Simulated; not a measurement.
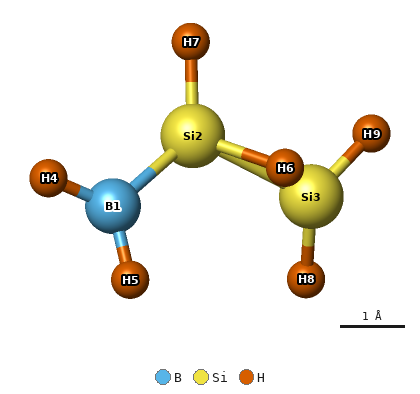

The structure as given in the input (ball-and-stick view, seen at a tilt; atoms are numbered from 1 in the order of the input).

**BSi₂H₆: molecular dynamics (part 1 of 4)**

BSi₂H₆, multiplicity 2, computed with UHF/def2-SVP.

It belongs to a series of runs on one base structure; here: dynamics from the highest image of the converged band. Figures and captions count atoms from 1; the log counts them from 0 in places.

### Input
```yaml
crystal:
  periodic: [false, false, false]
  atoms:
    - { symbol: B, position_ang: [-1.026173, 0.591157, -1.546922] }
    - { symbol: Si, position_ang: [0.560402, -0.012976, -0.553269] }
    - { symbol: Si, position_ang: [0.349411, -0.703559, 1.618088] }
    - { symbol: H, position_ang: [-0.979037, 0.915115, -2.699041] }
    - { symbol: H, position_ang: [-2.075474, 0.632988, -0.967691] }
    - { symbol: H, position_ang: [0.333472, 0.907828, 0.862224] }
    - { symbol: H, position_ang: [1.950292, 0.159622, -1.023601] }
    - { symbol: H, position_ang: [-0.758971, -1.588133, 2.024893] }
    - { symbol: H, position_ang: [1.646078, -0.902041, 2.285308] }
magnetization:
  spin_polarized: true
  initial_magnetization: 1
basis:
  gaussian: { orbitals: def2-SVP }
hamiltonian:
  xc: hf
md:
  timestep: 0.5
  n_steps: 200
  ensemble: nve
  temperature: 100.0
  initial_velocities: maxwell_boltzmann
  seed: 12927
```

Command:
```bash
dft run input.yaml --threads 2 --pin off --max-ram 3072MiB --backend cpu --events-out ev --progress --plain --runs-dir out
```

### The program's output
```
Engine: dft, aarch64-unknown-linux-gnu
Functional definition: HF
  exchange = exact_x
  correlation = 0
839 factors; integrals over basis functions are off by at most 4.5e-4 eV
mean field evaluation 1: about -16479.4052 eV, gradient 1.4e1 eV
mean field evaluation 2: about -16479.4321 eV, gradient 1.4e1 eV
mean field evaluation 4: about -16481.6024 eV, gradient 2.1e0 eV
mean field evaluation 8: about -16481.7900 eV, gradient 3.6e-1 eV
mean field evaluation 16: about -16475.1133 eV, gradient 1.6e1 eV
mean field evaluation 32: about -16481.4369 eV, gradient 1.7e0 eV
mean field -16481.80241442 eV, -605.6950669630 hartree, gradient 8.7e-5 eV, S^2 0.817016; 0 other end points of the search recorded, 0 dependent functions left out
the calculation of the forces begins
reference -16481.80241442 eV, -605.6950669630 hartree; 20, 19 occupied and 60, 61 virtual orbitals, 839 factors
md step     0: t =     0.00 fs  T =   100.0 K  F+E_penalty+E_count = -16481.80241442 eV  E_kin = 0.090482 eV  conserved = -16481.71193242 eV  (96 SCF iters)
these checks for a lower state are left out or cut short: starts, cluster_reference, orbital_swaps, neighbouring_geometries, increment
839 factors; integrals over basis functions are off by at most 4.5e-4 eV
mean field evaluation 64: about -16481.8015 eV, gradient 1.1e-3 eV
mean field -16481.80151264 eV, -605.6950338233 hartree, gradient 1.8e-5 eV, S^2 0.819275; 0 other end points of the search recorded, 0 dependent functions left out
the calculation of the forces begins
reference -16481.80151264 eV, -605.6950338233 hartree; 20, 19 occupied and 60, 61 virtual orbitals, 839 factors
md step     1: t =     0.50 fs  T =    99.0 K  F+E_penalty+E_count = -16481.80151264 eV  E_kin = 0.089592 eV  conserved = -16481.71192055 eV  (38 SCF iters)
[... from here on the SCF iterations and repeated set-up lines of each step are left out, up to the last step ...]
md step     2: t =     1.00 fs  T =    96.2 K  F+E_penalty+E_count = -16481.79895289 eV  E_kin = 0.087059 eV  conserved = -16481.71189376 eV  (38 SCF iters)
md step     3: t =     1.50 fs  T =    92.0 K  F+E_penalty+E_count = -16481.79514227 eV  E_kin = 0.083285 eV  conserved = -16481.71185752 eV  (37 SCF iters)
md step     4: t =     2.00 fs  T =    87.1 K  F+E_penalty+E_count = -16481.79064137 eV  E_kin = 0.078823 eV  conserved = -16481.71181839 eV  (38 SCF iters)
md step     5: t =     2.50 fs  T =    82.1 K  F+E_penalty+E_count = -16481.78605883 eV  E_kin = 0.074276 eV  conserved = -16481.71178313 eV  (38 SCF iters)
md step     6: t =     3.00 fs  T =    77.6 K  F+E_penalty+E_count = -16481.78194690 eV  E_kin = 0.070191 eV  conserved = -16481.71175634 eV  (38 SCF iters)
md step     7: t =     3.50 fs  T =    74.0 K  F+E_penalty+E_count = -16481.77872855 eV  E_kin = 0.066989 eV  conserved = -16481.71173945 eV  (39 SCF iters)
md step     8: t =     4.00 fs  T =    71.8 K  F+E_penalty+E_count = -16481.77667485 eV  E_kin = 0.064945 eV  conserved = -16481.71173022 eV  (39 SCF iters)
md step     9: t =     4.50 fs  T =    71.0 K  F+E_penalty+E_count = -16481.77593986 eV  E_kin = 0.064217 eV  conserved = -16481.71172335 eV  (37 SCF iters)
md step    10: t =     5.00 fs  T =    71.8 K  F+E_penalty+E_count = -16481.77664446 eV  E_kin = 0.064933 eV  conserved = -16481.71171170 eV  (38 SCF iters)
md step    11: t =     5.50 fs  T =    74.4 K  F+E_penalty+E_count = -16481.77898947 eV  E_kin = 0.067302 eV  conserved = -16481.71168767 eV  (38 SCF iters)
md step    12: t =     6.00 fs  T =    79.3 K  F+E_penalty+E_count = -16481.78337447 eV  E_kin = 0.071729 eV  conserved = -16481.71164521 eV  (38 SCF iters)
md step    13: t =     6.50 fs  T =    87.2 K  F+E_penalty+E_count = -16481.79049721 eV  E_kin = 0.078916 eV  conserved = -16481.71158072 eV  (36 SCF iters)
md step    14: t =     7.00 fs  T =    99.4 K  F+E_penalty+E_count = -16481.80141538 eV  E_kin = 0.089921 eV  conserved = -16481.71149425 eV  (37 SCF iters)
md step    15: t =     7.50 fs  T =   117.3 K  F+E_penalty+E_count = -16481.81755435 eV  E_kin = 0.106164 eV  conserved = -16481.71139008 eV  (37 SCF iters)
md step    16: t =     8.00 fs  T =   143.0 K  F+E_penalty+E_count = -16481.84064932 eV  E_kin = 0.129371 eV  conserved = -16481.71127836 eV  (37 SCF iters)
md step    17: t =     8.50 fs  T =   178.4 K  F+E_penalty+E_count = -16481.87260595 eV  E_kin = 0.161430 eV  conserved = -16481.71117545 eV  (40 SCF iters)
md step    18: t =     9.00 fs  T =   225.6 K  F+E_penalty+E_count = -16481.91526920 eV  E_kin = 0.204165 eV  conserved = -16481.71110399 eV  (41 SCF iters)
md step    19: t =     9.50 fs  T =   286.3 K  F+E_penalty+E_count = -16481.97010219 eV  E_kin = 0.259012 eV  conserved = -16481.71109053 eV  (42 SCF iters)
md step    20: t =    10.00 fs  T =   361.0 K  F+E_penalty+E_count = -16482.03780830 eV  E_kin = 0.326650 eV  conserved = -16481.71115852 eV  (45 SCF iters)
md step    21: t =    10.50 fs  T =   449.4 K  F+E_penalty+E_count = -16482.11797923 eV  E_kin = 0.406657 eV  conserved = -16481.71132244 eV  (46 SCF iters)
md step    22: t =    11.00 fs  T =   549.6 K  F+E_penalty+E_count = -16482.20887137 eV  E_kin = 0.497291 eV  conserved = -16481.71158006 eV  (45 SCF iters)
md step    23: t =    11.50 fs  T =   658.2 K  F+E_penalty+E_count = -16482.30741773 eV  E_kin = 0.595510 eV  conserved = -16481.71190775 eV  (43 SCF iters)
md step    24: t =    12.00 fs  T =   770.7 K  F+E_penalty+E_count = -16482.40955976 eV  E_kin = 0.697304 eV  conserved = -16481.71225547 eV  (39 SCF iters)
md step    25: t =    12.50 fs  T =   882.4 K  F+E_penalty+E_count = -16482.51096559 eV  E_kin = 0.798419 eV  conserved = -16481.71254669 eV  (41 SCF iters)
md step    26: t =    13.00 fs  T =   989.6 K  F+E_penalty+E_count = -16482.60812139 eV  E_kin = 0.895431 eV  conserved = -16481.71268996 eV  (39 SCF iters)
md step    27: t =    13.50 fs  T =  1090.8 K  F+E_penalty+E_count = -16482.69958109 eV  E_kin = 0.986960 eV  conserved = -16481.71262148 eV  (39 SCF iters)
md step    28: t =    14.00 fs  T =  1187.4 K  F+E_penalty+E_count = -16482.78679049 eV  E_kin = 1.074428 eV  conserved = -16481.71236210 eV  (39 SCF iters)
md step    29: t =    14.50 fs  T =  1283.8 K  F+E_penalty+E_count = -16482.87368448 eV  E_kin = 1.161625 eV  conserved = -16481.71205990 eV  (38 SCF iters)
md step    30: t =    15.00 fs  T =  1384.4 K  F+E_penalty+E_count = -16482.96456110 eV  E_kin = 1.252609 eV  conserved = -16481.71195212 eV  (37 SCF iters)
md step    31: t =    15.50 fs  T =  1490.5 K  F+E_penalty+E_count = -16483.06083642 eV  E_kin = 1.348605 eV  conserved = -16481.71223145 eV  (37 SCF iters)
md step    32: t =    16.00 fs  T =  1597.7 K  F+E_penalty+E_count = -16483.15851092 eV  E_kin = 1.445609 eV  conserved = -16481.71290171 eV  (38 SCF iters)
md step    33: t =    16.50 fs  T =  1695.9 K  F+E_penalty+E_count = -16483.24824060 eV  E_kin = 1.534489 eV  conserved = -16481.71375123 eV  (37 SCF iters)
md step    34: t =    17.00 fs  T =  1772.5 K  F+E_penalty+E_count = -16483.31830505 eV  E_kin = 1.603827 eV  conserved = -16481.71447819 eV  (36 SCF iters)
md step    35: t =    17.50 fs  T =  1816.8 K  F+E_penalty+E_count = -16483.35877534 eV  E_kin = 1.643916 eV  conserved = -16481.71485956 eV  (36 SCF iters)
md step    36: t =    18.00 fs  T =  1823.3 K  F+E_penalty+E_count = -16483.36461026 eV  E_kin = 1.649774 eV  conserved = -16481.71483637 eV  (36 SCF iters)
md step    37: t =    18.50 fs  T =  1792.6 K  F+E_penalty+E_count = -16483.33650538 eV  E_kin = 1.622019 eV  conserved = -16481.71448685 eV  (36 SCF iters)
md step    38: t =    19.00 fs  T =  1730.6 K  F+E_penalty+E_count = -16483.27981810 eV  E_kin = 1.565868 eV  conserved = -16481.71394965 eV  (38 SCF iters)
md step    39: t =    19.50 fs  T =  1645.9 K  F+E_penalty+E_count = -16483.20262197 eV  E_kin = 1.489266 eV  conserved = -16481.71335572 eV  (38 SCF iters)
md step    40: t =    20.00 fs  T =  1548.4 K  F+E_penalty+E_count = -16483.11382879 eV  E_kin = 1.401031 eV  conserved = -16481.71279756 eV  (38 SCF iters)
md step    41: t =    20.50 fs  T =  1447.3 K  F+E_penalty+E_count = -16483.02183473 eV  E_kin = 1.309509 eV  conserved = -16481.71232593 eV  (39 SCF iters)
md step    42: t =    21.00 fs  T =  1350.3 K  F+E_penalty+E_count = -16482.93376014 eV  E_kin = 1.221801 eV  conserved = -16481.71195957 eV  (40 SCF iters)
md step    43: t =    21.50 fs  T =  1263.8 K  F+E_penalty+E_count = -16482.85516357 eV  E_kin = 1.143468 eV  conserved = -16481.71169520 eV  (42 SCF iters)
md step    44: t =    22.00 fs  T =  1192.0 K  F+E_penalty+E_count = -16482.79007719 eV  E_kin = 1.078560 eV  conserved = -16481.71151761 eV  (41 SCF iters)
md step    45: t =    22.50 fs  T =  1138.1 K  F+E_penalty+E_count = -16482.74122658 eV  E_kin = 1.029820 eV  conserved = -16481.71140630 eV  (38 SCF iters)
md step    46: t =    23.00 fs  T =  1104.1 K  F+E_penalty+E_count = -16482.71033453 eV  E_kin = 0.998994 eV  conserved = -16481.71134082 eV  (36 SCF iters)
md step    47: t =    23.50 fs  T =  1091.0 K  F+E_penalty+E_count = -16482.69842818 eV  E_kin = 0.987123 eV  conserved = -16481.71130477 eV  (35 SCF iters)
md step    48: t =    24.00 fs  T =  1099.4 K  F+E_penalty+E_count = -16482.70608475 eV  E_kin = 0.994795 eV  conserved = -16481.71128952 eV  (92 SCF iters)
md step    49: t =    24.50 fs  T =  1129.8 K  F+E_penalty+E_count = -16482.73356241 eV  E_kin = 1.022266 eV  conserved = -16481.71129621 eV  (39 SCF iters)
md step    50: t =    25.00 fs  T =  1181.9 K  F+E_penalty+E_count = -16482.78078455 eV  E_kin = 1.069448 eV  conserved = -16481.71133648 eV  (47 SCF iters)
md step    51: t =    25.50 fs  T =  1255.2 K  F+E_penalty+E_count = -16482.84717146 eV  E_kin = 1.135741 eV  conserved = -16481.71143089 eV  (44 SCF iters)
md step    52: t =    26.00 fs  T =  1348.0 K  F+E_penalty+E_count = -16482.93133913 eV  E_kin = 1.219732 eV  conserved = -16481.71160689 eV  (42 SCF iters)
md step    53: t =    26.50 fs  T =  1457.5 K  F+E_penalty+E_count = -16483.03069538 eV  E_kin = 1.318797 eV  conserved = -16481.71189790 eV  (42 SCF iters)
md step    54: t =    27.00 fs  T =  1578.9 K  F+E_penalty+E_count = -16483.14095887 eV  E_kin = 1.428617 eV  conserved = -16481.71234230 eV  (40 SCF iters)
md step    55: t =    27.50 fs  T =  1704.9 K  F+E_penalty+E_count = -16483.25562586 eV  E_kin = 1.542645 eV  conserved = -16481.71298108 eV  (39 SCF iters)
md step    56: t =    28.00 fs  T =  1825.3 K  F+E_penalty+E_count = -16483.36543826 eV  E_kin = 1.651590 eV  conserved = -16481.71384865 eV  (40 SCF iters)
md step    57: t =    28.50 fs  T =  1926.4 K  F+E_penalty+E_count = -16483.45801136 eV  E_kin = 1.743061 eV  conserved = -16481.71494992 eV  (36 SCF iters)
md step    58: t =    29.00 fs  T =  1991.3 K  F+E_penalty+E_count = -16483.51800337 eV  E_kin = 1.801795 eV  conserved = -16481.71620835 eV  (36 SCF iters)
md step    59: t =    29.50 fs  T =  2001.7 K  F+E_penalty+E_count = -16483.52858652 eV  E_kin = 1.811199 eV  conserved = -16481.71738758 eV  (37 SCF iters)
md step    60: t =    30.00 fs  T =  1942.1 K  F+E_penalty+E_count = -16483.47530810 eV  E_kin = 1.757281 eV  conserved = -16481.71802715 eV  (38 SCF iters)
md step    61: t =    30.50 fs  T =  1807.6 K  F+E_penalty+E_count = -16483.35307496 eV  E_kin = 1.635565 eV  conserved = -16481.71751021 eV  (37 SCF iters)
md step    62: t =    31.00 fs  T =  1613.0 K  F+E_penalty+E_count = -16483.17488756 eV  E_kin = 1.459465 eV  conserved = -16481.71542223 eV  (37 SCF iters)
md step    63: t =    31.50 fs  T =  1397.7 K  F+E_penalty+E_count = -16482.97683720 eV  E_kin = 1.264688 eV  conserved = -16481.71214970 eV  (36 SCF iters)
md step    64: t =    32.00 fs  T =  1217.8 K  F+E_penalty+E_count = -16482.81104188 eV  E_kin = 1.101882 eV  conserved = -16481.70916021 eV  (39 SCF iters)
md step    65: t =    32.50 fs  T =  1122.1 K  F+E_penalty+E_count = -16482.72349107 eV  E_kin = 1.015269 eV  conserved = -16481.70822236 eV  (38 SCF iters)
md step    66: t =    33.00 fs  T =  1125.8 K  F+E_penalty+E_count = -16482.72853008 eV  E_kin = 1.018623 eV  conserved = -16481.70990719 eV  (38 SCF iters)
md step    67: t =    33.50 fs  T =  1202.1 K  F+E_penalty+E_count = -16482.80070692 eV  E_kin = 1.087664 eV  conserved = -16481.71304273 eV  (37 SCF iters)
md step    68: t =    34.00 fs  T =  1299.2 K  F+E_penalty+E_count = -16482.89137362 eV  E_kin = 1.175539 eV  conserved = -16481.71583430 eV  (39 SCF iters)
md step    69: t =    34.50 fs  T =  1367.9 K  F+E_penalty+E_count = -16482.95493165 eV  E_kin = 1.237706 eV  conserved = -16481.71722592 eV  (38 SCF iters)
md step    70: t =    35.00 fs  T =  1379.6 K  F+E_penalty+E_count = -16482.96546724 eV  E_kin = 1.248258 eV  conserved = -16481.71720893 eV  (38 SCF iters)
md step    71: t =    35.50 fs  T =  1328.5 K  F+E_penalty+E_count = -16482.91835140 eV  E_kin = 1.202029 eV  conserved = -16481.71632225 eV  (39 SCF iters)
md step    72: t =    36.00 fs  T =  1224.6 K  F+E_penalty+E_count = -16482.82314961 eV  E_kin = 1.108025 eV  conserved = -16481.71512475 eV  (40 SCF iters)
md step    73: t =    36.50 fs  T =  1084.8 K  F+E_penalty+E_count = -16482.69547301 eV  E_kin = 0.981505 eV  conserved = -16481.71396779 eV  (40 SCF iters)
md step    74: t =    37.00 fs  T =   926.7 K  F+E_penalty+E_count = -16482.55145818 eV  E_kin = 0.838458 eV  conserved = -16481.71300015 eV  (28 SCF iters)
md step    75: t =    37.50 fs  T =   765.8 K  F+E_penalty+E_count = -16482.40516525 eV  E_kin = 0.692920 eV  conserved = -16481.71224559 eV  (28 SCF iters)
md step    76: t =    38.00 fs  T =   614.7 K  F+E_penalty+E_count = -16482.26790199 eV  E_kin = 0.556229 eV  conserved = -16481.71167262 eV  (29 SCF iters)
md step    77: t =    38.50 fs  T =   483.2 K  F+E_penalty+E_count = -16482.14847242 eV  E_kin = 0.437236 eV  conserved = -16481.71123665 eV  (31 SCF iters)
md step    78: t =    39.00 fs  T =   378.9 K  F+E_penalty+E_count = -16482.05370484 eV  E_kin = 0.342803 eV  conserved = -16481.71090178 eV  (31 SCF iters)
md step    79: t =    39.50 fs  T =   307.5 K  F+E_penalty+E_count = -16481.98891142 eV  E_kin = 0.278263 eV  conserved = -16481.71064819 eV  (30 SCF iters)
md step    80: t =    40.00 fs  T =   273.7 K  F+E_penalty+E_count = -16481.95811843 eV  E_kin = 0.247640 eV  conserved = -16481.71047818 eV  (30 SCF iters)
md step    81: t =    40.50 fs  T =   280.2 K  F+E_penalty+E_count = -16481.96398907 eV  E_kin = 0.253573 eV  conserved = -16481.71041602 eV  (29 SCF iters)
md step    82: t =    41.00 fs  T =   328.2 K  F+E_penalty+E_count = -16482.00743732 eV  E_kin = 0.296934 eV  conserved = -16481.71050354 eV  (29 SCF iters)
md step    83: t =    41.50 fs  T =   415.8 K  F+E_penalty+E_count = -16482.08699802 eV  E_kin = 0.376204 eV  conserved = -16481.71079357 eV  (28 SCF iters)
md step    84: t =    42.00 fs  T =   537.9 K  F+E_penalty+E_count = -16482.19807201 eV  E_kin = 0.486734 eV  conserved = -16481.71133814 eV  (28 SCF iters)
md step    85: t =    42.50 fs  T =   685.3 K  F+E_penalty+E_count = -16482.33221675 eV  E_kin = 0.620038 eV  conserved = -16481.71217875 eV  (29 SCF iters)
md step    86: t =    43.00 fs  T =   843.6 K  F+E_penalty+E_count = -16482.47666988 eV  E_kin = 0.763341 eV  conserved = -16481.71332866 eV  (41 SCF iters)
md step    87: t =    43.50 fs  T =   994.3 K  F+E_penalty+E_count = -16482.61438671 eV  E_kin = 0.899646 eV  conserved = -16481.71474081 eV  (41 SCF iters)
md step    88: t =    44.00 fs  T =  1115.0 K  F+E_penalty+E_count = -16482.72509436 eV  E_kin = 1.008846 eV  conserved = -16481.71624857 eV  (41 SCF iters)
md step    89: t =    44.50 fs  T =  1183.4 K  F+E_penalty+E_count = -16482.78823671 eV  E_kin = 1.070754 eV  conserved = -16481.71748283 eV  (40 SCF iters)
md step    90: t =    45.00 fs  T =  1183.7 K  F+E_penalty+E_count = -16482.78886795 eV  E_kin = 1.071023 eV  conserved = -16481.71784454 eV  (38 SCF iters)
md step    91: t =    45.50 fs  T =  1116.1 K  F+E_penalty+E_count = -16482.72654577 eV  E_kin = 1.009848 eV  conserved = -16481.71669744 eV  (40 SCF iters)
md step    92: t =    46.00 fs  T =  1005.8 K  F+E_penalty+E_count = -16482.62396546 eV  E_kin = 0.910063 eV  conserved = -16481.71390271 eV  (40 SCF iters)
md step    93: t =    46.50 fs  T =   903.0 K  F+E_penalty+E_count = -16482.52745572 eV  E_kin = 0.817024 eV  conserved = -16481.71043151 eV  (39 SCF iters)
md step    94: t =    47.00 fs  T =   865.5 K  F+E_penalty+E_count = -16482.49134534 eV  E_kin = 0.783142 eV  conserved = -16481.70820287 eV  (39 SCF iters)
md step    95: t =    47.50 fs  T =   929.5 K  F+E_penalty+E_count = -16482.54968446 eV  E_kin = 0.840995 eV  conserved = -16481.70868910 eV  (40 SCF iters)
md step    96: t =    48.00 fs  T =  1087.2 K  F+E_penalty+E_count = -16482.69527600 eV  E_kin = 0.983757 eV  conserved = -16481.71151930 eV  (41 SCF iters)
md step    97: t =    48.50 fs  T =  1293.1 K  F+E_penalty+E_count = -16482.88490433 eV  E_kin = 1.170044 eV  conserved = -16481.71486069 eV  (40 SCF iters)
md step    98: t =    49.00 fs  T =  1490.4 K  F+E_penalty+E_count = -16483.06564012 eV  E_kin = 1.348578 eV  conserved = -16481.71706187 eV  (70 SCF iters)
md step    99: t =    49.50 fs  T =  1637.9 K  F+E_penalty+E_count = -16483.19965706 eV  E_kin = 1.482029 eV  conserved = -16481.71762763 eV  (38 SCF iters)
md step   100: t =    50.00 fs  T =  1719.8 K  F+E_penalty+E_count = -16483.27304729 eV  E_kin = 1.556070 eV  conserved = -16481.71697724 eV  (38 SCF iters)
md step   101: t =    50.50 fs  T =  1740.8 K  F+E_penalty+E_count = -16483.29092396 eV  E_kin = 1.575141 eV  conserved = -16481.71578264 eV  (37 SCF iters)
md step   102: t =    51.00 fs  T =  1716.8 K  F+E_penalty+E_count = -16483.26794725 eV  E_kin = 1.553398 eV  conserved = -16481.71454942 eV  (39 SCF iters)
md step   103: t =    51.50 fs  T =  1665.6 K  F+E_penalty+E_count = -16483.22064048 eV  E_kin = 1.507110 eV  conserved = -16481.71353071 eV  (38 SCF iters)
md step   104: t =    52.00 fs  T =  1603.0 K  F+E_penalty+E_count = -16483.16321810 eV  E_kin = 1.450423 eV  conserved = -16481.71279559 eV  (39 SCF iters)
md step   105: t =    52.50 fs  T =  1540.5 K  F+E_penalty+E_count = -16483.10616648 eV  E_kin = 1.393846 eV  conserved = -16481.71232030 eV  (39 SCF iters)
md step   106: t =    53.00 fs  T =  1485.7 K  F+E_penalty+E_count = -16483.05632847 eV  E_kin = 1.344282 eV  conserved = -16481.71204694 eV  (39 SCF iters)
md step   107: t =    53.50 fs  T =  1443.0 K  F+E_penalty+E_count = -16483.01760082 eV  E_kin = 1.305685 eV  conserved = -16481.71191612 eV  (40 SCF iters)
```

The run behind this (9 atoms in its input) needed 2.5 min of wall time on 2 threads of Arm Neoverse V1, with a peak memory of 0.18 GiB. The host was shared with other jobs. The program was a development build.
